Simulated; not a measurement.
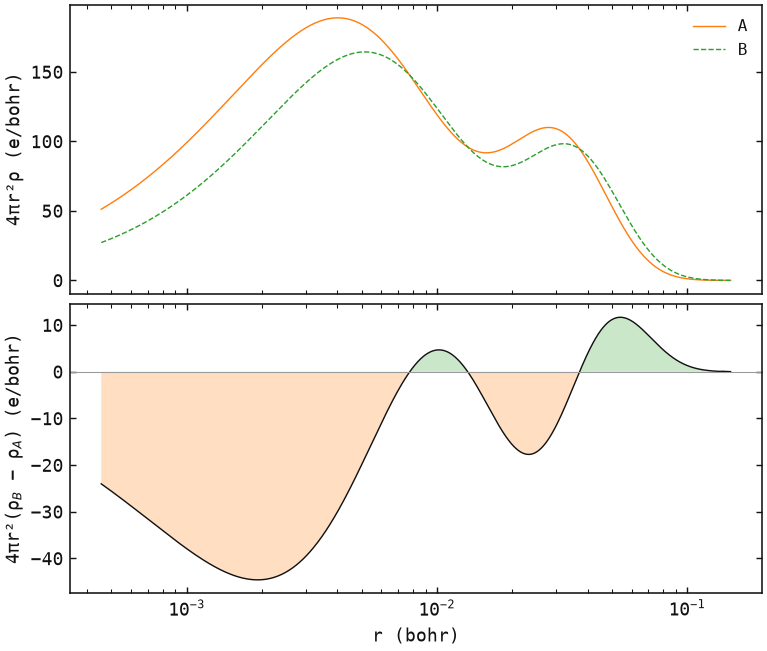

Two nuclei with the same 6 electrons, [He] 2s2 2p2, were computed: Ds¹⁰⁴⁺; Og¹¹²⁺. Computed with the in-house radial solver: scalar-relativistic Kohn-Sham, PBE, spin-unpolarised, spherical densities, point nucleus.

The plot shows both radial densities and the radial density of run B less that of run A; on the logarithmic r axis, areas aren't charges.

### Assign A and B and describe the change of the density.

A is Og¹¹²⁺; B is Ds¹⁰⁴⁺. B holds 0.45 electrons more than A where the difference is positive (most at r = 0.054 bohr) and 0.45 electrons fewer where it is negative (most at r = 0.0019 bohr), with no net change. The larger nuclear charge draws every shell in.

Run times: of two timed runs behind this, the shorter took 0.06 s of wall time and the longer 0.07 s, on one thread of Arm Neoverse N1. The hosts were shared, so the times are rough.
